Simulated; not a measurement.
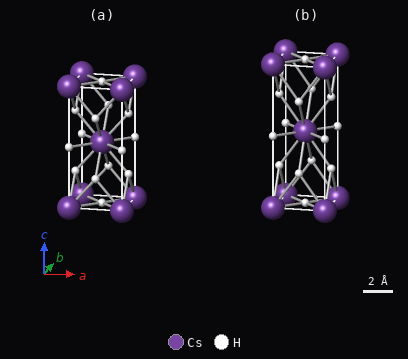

The structure of crystalline CsH$_{3}$ (a generated structure, set up in I4/mmm) before (left) and after (right) a relaxation, at one scale.

The picture is a ball-and-stick view of the conventional cell (2 times the calculation's cell), seen slightly off an axis. Lengths and directions refer to the drawn axes.

The calculation used DFT PBE, scalar-relativistic, plane waves, PAW.

Input file:
```yaml
crystal:
  lattice:
    - [-1.92847679, 1.92847679, 4.42583636]
    - [1.92847679, -1.92847679, 4.42583636]
    - [1.92847679, 1.92847679, -4.42583636]
  atoms:
    - { symbol: Cs, position: [0.0, 0.0, 0.0] }
    - { symbol: H, position: [0.5, 0.5, 0.0] }
    - { symbol: H, position: [0.75, 0.25, 0.5] }
    - { symbol: H, position: [0.25, 0.75, 0.5] }
basis:
  ecutwfc: 420
kpoints:
  mp_grid: { grid: [16, 16, 16] }
hamiltonian:
  xc: pbe
scf:
  occupations: { method: gaussian, width: 0.1 }
output:
  forces: true
  stress: true
  eigenvalues: true
  write_density: true
  write_potential: true
  elf: true
  volumetric_format: npy
relax:
  adjacent_minimum: "off"
  f_tol: 0.01
  max_steps: 80
  cell: { stress_tol: 0.05 }
```

Launched with:
```bash
dft run input.yaml --threads 1 --pin off --max-ram 2048MiB --backend cpu --events-out ev --progress --plain --runs-dir out
```

> Summarise the run.

No atom moves by more than 0.005 Å relative to the cell. The volume changes by +13.4 %, with a = b 3.857 → 3.776 Å (−2.1 %), c 8.852 → 10.472 Å (+18.3 %). Some distances before and after: Cs1–H3 2.935 → 3.228 Å, Cs1–H2 2.727 → 2.670 Å. Bond angles that change, for instance: Cs1–H3–Cs1 82.1° → 71.6°, Cs1–H3–Cs1 124.6° → 131.1°. The space group stays I4/mmm (No. 139). The energy falls by 0.101 eV per cell of the calculation in 7 accepted moves (10 points after the start). All forces vanish by symmetry, so only the cell relaxes. Pressure: 1.75 GPa at the start and 0.00 GPa at the end. The line search rejected the trial step at point 4 of the run, counted from 0. The SCF was repeated twice at an unchanged geometry on a basis and grid sized afresh for the cell, which shifted the energy by 9.3 meV per cell of the calculation at most. The run took 3.5 min on 1 thread of Arm Neoverse V1, on a shared host, peak memory 0.6 GiB.
